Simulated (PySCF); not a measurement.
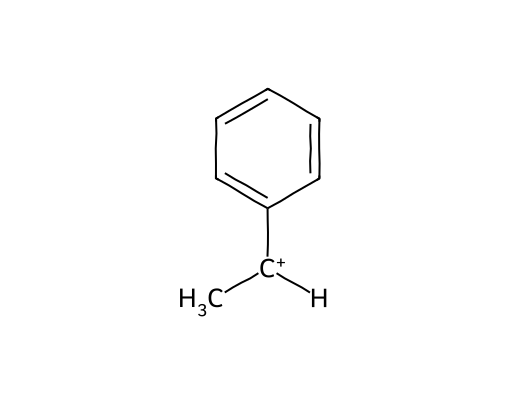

Source: calculation with PySCF.

A structural formula. State: charge +1, singlet.

Give its SMILES.

C[CH+]c1ccccc1

Give the formula, hydrogens included.

C8H9, charge +1.

An optimisation with GFN2-xTB gave a structure of which point group?

Cs. Other conformers may differ.

Timing: the TDDFT CAM-B3LYP/def2-SVPD run behind this (17 atoms in its input) took 45 s on one thread (processor not recorded).
